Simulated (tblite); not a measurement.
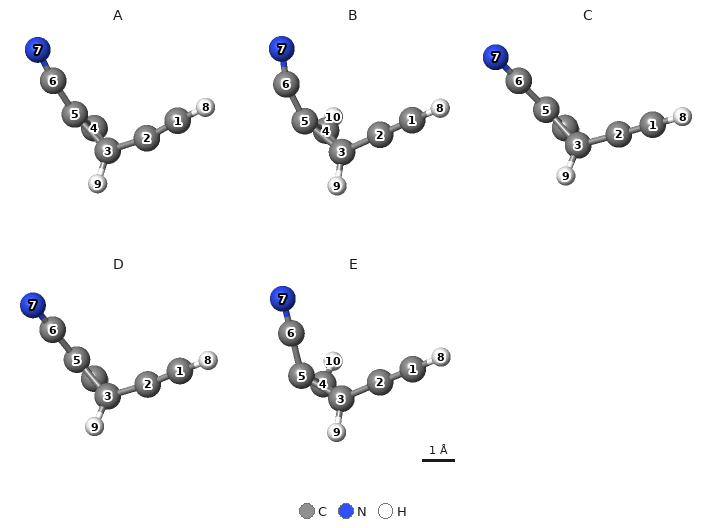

5 geometries from one relaxation of C6H3N, in shuffled order. Style: ball-and-stick. Shown at a tilt.

Level of theory: GFN2-xTB geometry optimisation, gas phase in tblite. 

Question: Order the frames from highest to lowest energy.

Answer: E, B, A, D, C. They are steps 0, 8, 14, 29, 64, at +28.8 kcal/mol, +10.8 kcal/mol, +3.12 kcal/mol, +0.50 kcal/mol relative to the last. N7 moves most after the best rigid fit: 0.77 Å. By element the largest moves are N 0.77 Å, H 0.66 Å, C 0.62 Å. Among the contacts that change: C3–C5 1.453 → 1.529 Å, C5–C6 1.413 → 1.374 Å, C3–C4 1.461 → 1.497 Å, C4–C5 1.334 → 1.309 Å. Among the angles between lasting bonds that change: C4–C5–C6 122.2° → 153.3°, C5–C4–H10 125.6° → 149.2°, C3–C5–C6 129.0° → 143.6°. Over 64 geometry steps the energy falls by 28.8 kcal/mol.

The GFN2-xTB geometry optimisation behind this (10 atoms in its input) needed 0.31 s of wall time on one thread of Intel Xeon at 2.7 GHz, with a peak memory of 0.18 GiB. The host was shared with other jobs, which can slow a run.
